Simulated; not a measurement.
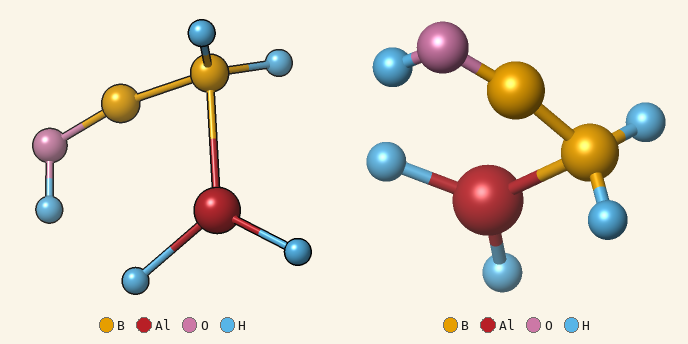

Two views of one molecule.

The computed structure is the end point of a PBE-D4/def2-SVP optimisation. No frequency run is at hand to confirm it as a minimum.

> Count the atoms of each element.

AlB₂H₅O, 9 atoms: 1 aluminium, 2 boron, 5 hydrogen and 1 oxygen.

> How many bonds of each kind are drawn?

2 B–H, 2 Al–H, 1 O–H, 1 Al–B, 1 B–O, 1 B–B. Sticks follow a distance rule.

The run behind this (9 atoms in its input) took 55 s (wall time) on 2 threads of Arm Neoverse V2. The host was shared with other jobs. The program was a development build.
